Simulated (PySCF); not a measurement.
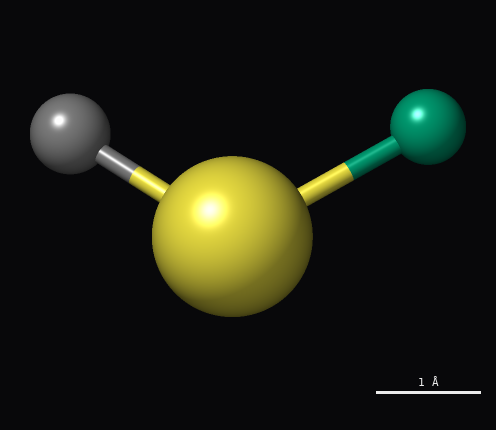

A ball-and-stick model of a molecule. Colours: actinium yellow, oxygen grey, fluorine teal.

Charge 0, singlet. Computed geometry: PBE0/RSC97/def2-SVP with core potentials optimisation.

> Give the formula.

AcOF, 3 atoms: 1 actinium, 1 oxygen and 1 fluorine.

> How many bonds of each kind are drawn?

1 Ac–O, 1 Ac–F. Sticks follow a distance rule.

> Which point group does it belong to?

Cs.

More results for the same structure follow; atom numbers are the same in all pictures, views and colours differ.

### Geometry

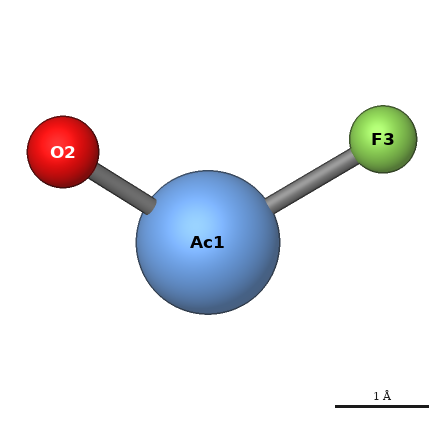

Atoms carry their numbers in the input.

> What is the geometry at Ac1?

Ac1 has 2 neighbours (O2 at 1.97, F3 at 2.20 Å); the arrangement is bent.

### Electronic properties

Level of theory: RKS-based PBE0, Ac Stuttgart RSC 1997 with ECP60, O def2-SVP, F def2-SVP; scalar-relativistic core potentials; density fitting (PySCF 2.14.0).

> Give the dipole moment at this level.

7.72 D.

> Give the LUMO energy (Kohn–Sham orbital) at this level.

−2.10 eV.

> Give the ideal-gas entropy at 298 K (rigid rotor, harmonic) at this level.

297.9 J/(mol K).

> Estimate the HOMO energy (Kohn–Sham orbital).

−6.15 eV.

### Charges

The questions are on Mulliken charges. Method: RKS-based PBE0, Ac Stuttgart RSC 1997 with ECP60, O def2-SVP, F def2-SVP; scalar-relativistic core potentials; density fitting (PySCF 2.14.0).

List the Mulliken charges.

| atom | value (e) |
| --- | --- |
| Ac1 | 0.90 |
| O2 | −0.46 |
| F3 | −0.44 |

### Vibrations

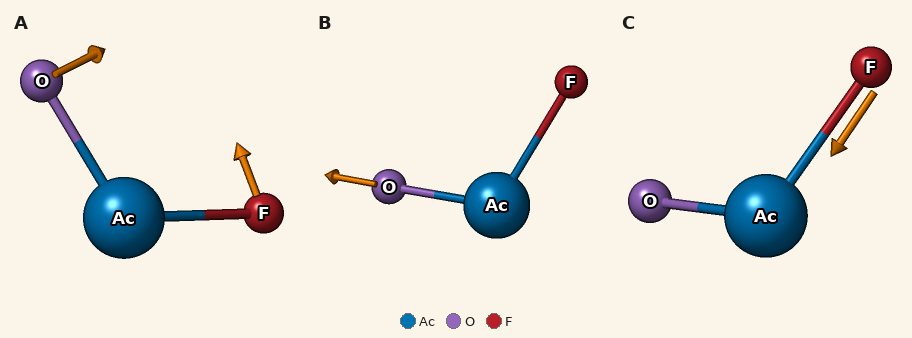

3 normal modes of one molecule or complex, as arrows. Harmonic vibrations computed with RKS-based PBE0, Ac Stuttgart RSC 1997 with ECP60, O def2-SVP, F def2-SVP; scalar-relativistic core potentials; density fitting (PySCF 2.14.0) at a stationary point of the same level.

> Match the panels to the wavenumbers 135 cm⁻¹, 505 cm⁻¹, 764 cm⁻¹.

A: 135 cm⁻¹, F–Ac–O bending
B: 764 cm⁻¹, Ac–O stretching
C: 505 cm⁻¹, Ac–F stretching

Mulliken values depend strongly on the basis set and can even reverse the polarity of a bond. The search tried a few shapes and spins; others may lie lower.

The PySCF run behind this (3 atoms in its input) took 2.4 min of wall time on 2 threads (processor not recorded).
